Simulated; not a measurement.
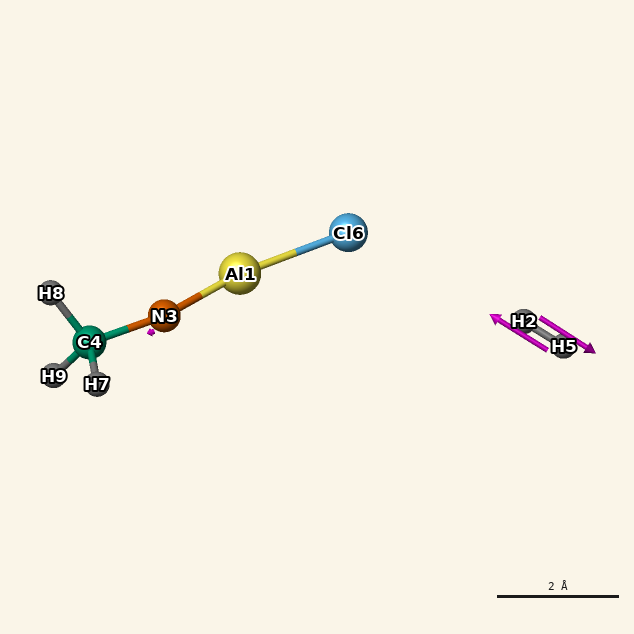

Arrows show the forces on the atoms, 2 Å of arrow for 1 eV/Å; forces under a tenth of the largest aren't drawn. Level of theory: PBE0-D4/def2-SVP.

Question: Which bond do the forces act along most?

Answer: H2–H5, now 0.778 Å: the forces pull its atoms together, so a first step downhill shortens it.

List the force components in the frame of the picture (x right, y up, z towards the viewer), in eV/Å.

```tsv
atom	Fx	Fy	Fz
Al1	0.02	0.00	−0.01
H2	0.47	−0.30	0.01
N3	−0.06	−0.02	0.02
C4	0.03	0.00	0.02
H5	−0.48	0.30	0.00
Cl6	0.00	0.00	0.00
H7	0.00	0.02	−0.02
H8	0.02	−0.01	−0.01
H9	0.01	0.01	0.00
```

Cost: the PBE0-D4/def2-SVP run behind this (9 atoms in its input) took 1.7 min on 4 threads of Intel Xeon at 2.5 GHz. The host was shared, so the time is rough. The program was a development build.
